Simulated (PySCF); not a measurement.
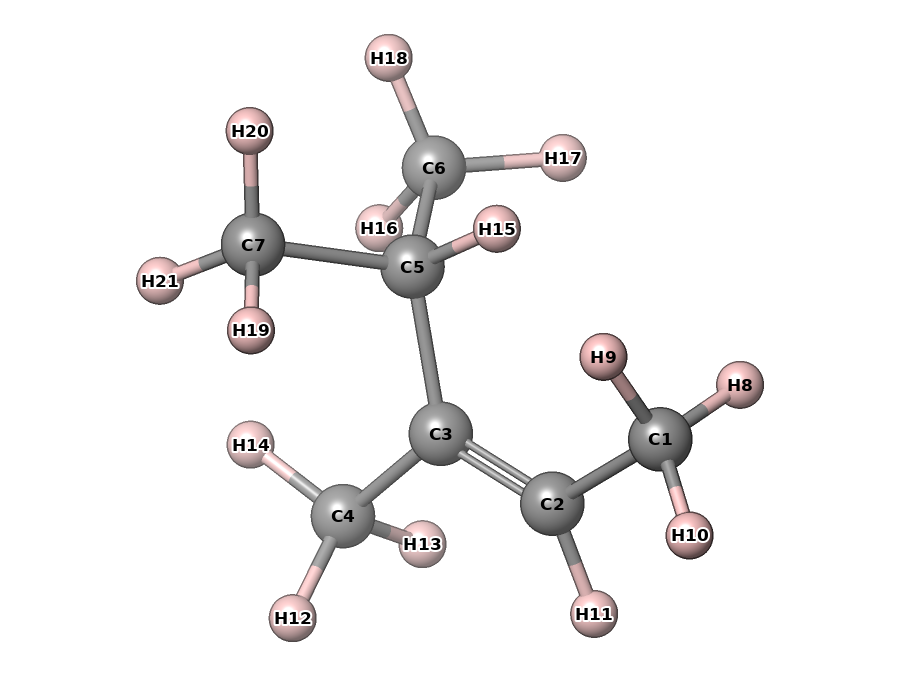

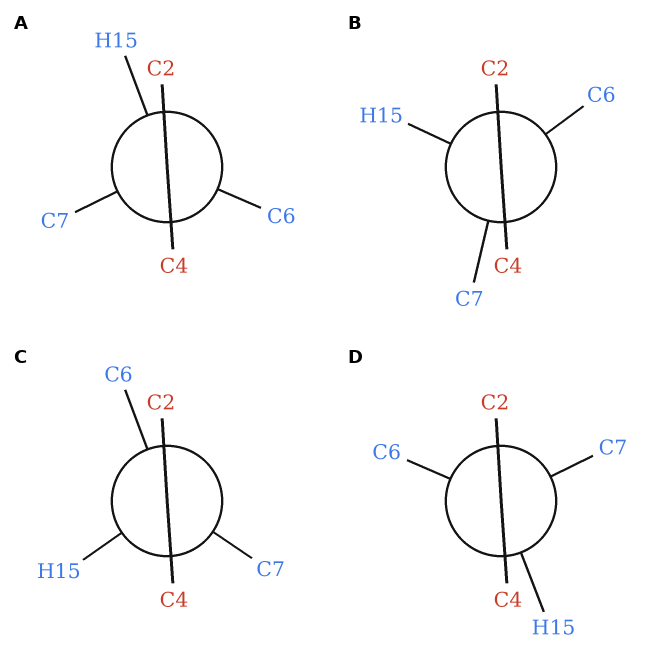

Depth is shown by fading: the farther an atom, the more it takes the colour of the background. Bonds that would overlap in a projection are set slightly apart. Geometry: a frame of a GFN2-xTB molecular-dynamics simulation, not a minimum.

Which Newman projection shows the view along C3–C5, with C3 in front?

A. The torsion angle C4–C3–C5–C6 is −62°, synclinal (gauche).

Cost: the PBE0/pcSseg-1 NMR shielding run behind this (21 atoms in its input) took 82 s of wall time on one thread (processor not recorded).
